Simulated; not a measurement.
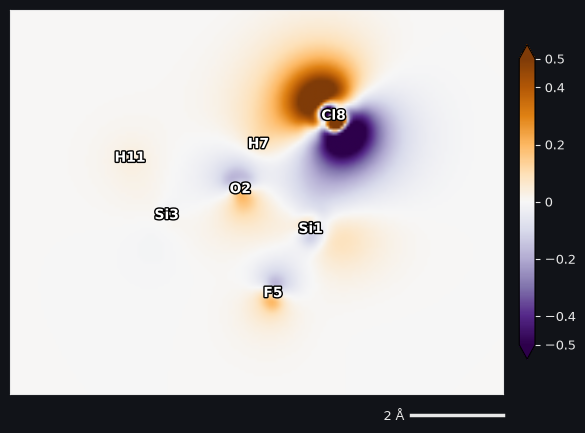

*CH7F2OSi2···Cl. The HOMO−1 on the plane of atoms O2, Si1 and F5 (values in Å⁻³ᐟ²; the overall sign is arbitrary).*

A transition-state structure; geometry: PBE0-D4/def2-TZVP.

Level of theory: RKS PBE0-D4/def2-TZVPP.

```xyz
14

Si    0.0435    0.8538    0.3437
O     0.6738   -0.6828   -0.2481
Si    0.7544   -1.3287   -1.8298
F     1.1520    1.9781    0.4180
F    -0.5373    1.1610   -1.1447
C    -1.4683    0.9563    1.3827
H     1.1307   -0.9970    0.6529
Cl    1.2177   -0.2949    2.2554
H     1.4906   -0.3810   -2.6857
H    -0.6267   -1.5642   -2.2902
H     1.4947   -2.5941   -1.6408
H    -1.8724   -0.0456    1.5434
H    -2.2229    1.5664    0.8825
H    -1.2297    1.3725    2.3606
```

**Describe this orbital and give its energy.**

It lies mainly on Cl8 (about 80 %) and C6 (about 5 %); largely a lone pair of Cl8. Its energy is −8.44 eV.

Time and hardware: the PBE0-D4/def2-TZVPP run behind this (14 atoms in its input) took 1.9 s of wall time on one NVIDIA H100 GPU, with 4 threads of AMD EPYC 7R13. The host and GPU were shared, and the program was a development build.
